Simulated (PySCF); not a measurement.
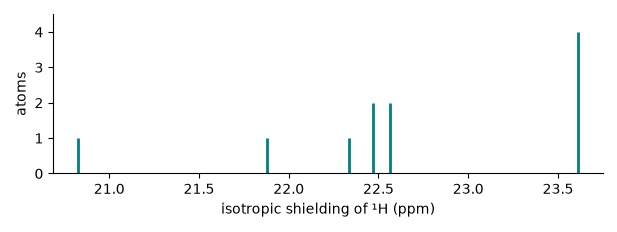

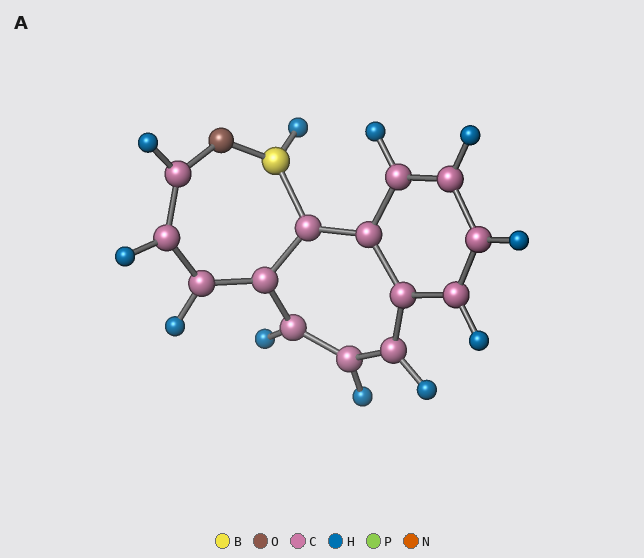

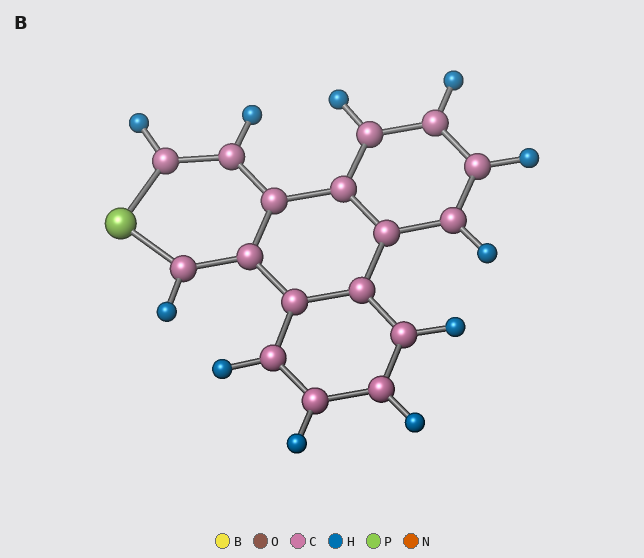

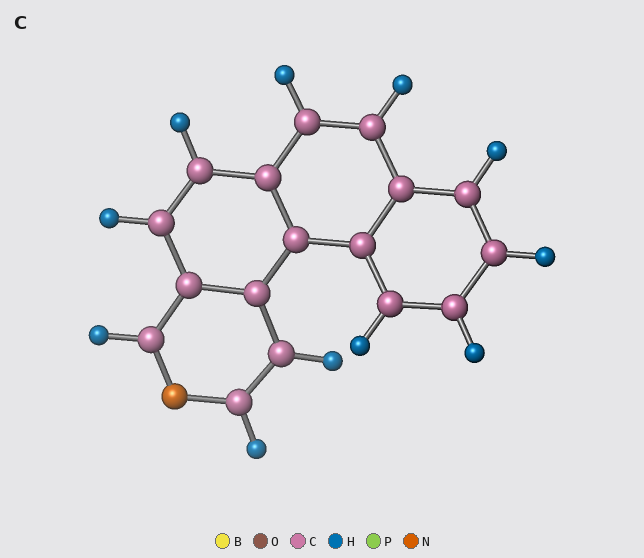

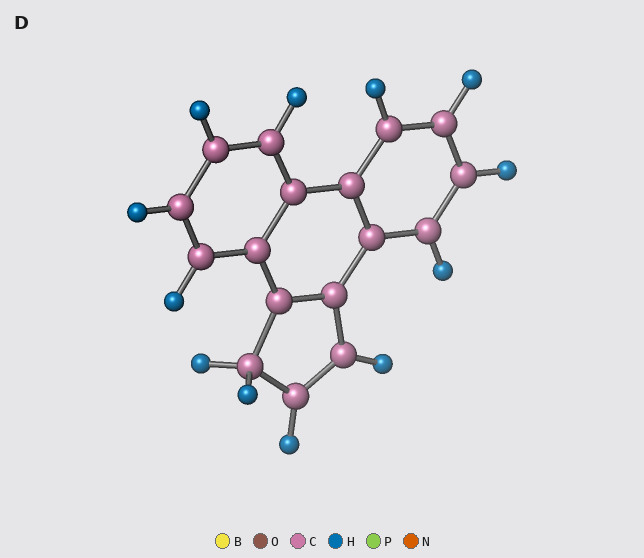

The sticks are computed shieldings of one of the molecules, for one fixed geometry (GFN2-xTB) without averaging over rotations. Low shielding means a high chemical shift. Method: GIAO PBE0/pcSseg-1 NMR shielding, non-relativistic, gas phase (PySCF 2.14.0).

Match the spectrum to a structure.

Answer. B, `c1ccc2c(c1)c1ccccc1c1cpccc21`. Its 11 H atoms give lines at 20.83, 21.88, 22.33, 22.47 (2 atoms), 22.56 (2 atoms), 23.61 (4 atoms) ppm.

The geometry is semi-empirical. Around B, P such bond lengths and angles can be off by a tenth of an ångström or more and by several degrees, and values that hang on the shape move with them.

Time and hardware: 4 timed runs behind this (PBE0/pcSseg-1 NMR shielding; inputs of 27 to 29 atoms) took 37 to 61 s of wall time each, on one thread of Arm Neoverse V1 or Arm Neoverse V2. The hosts were shared, so the times are rough.
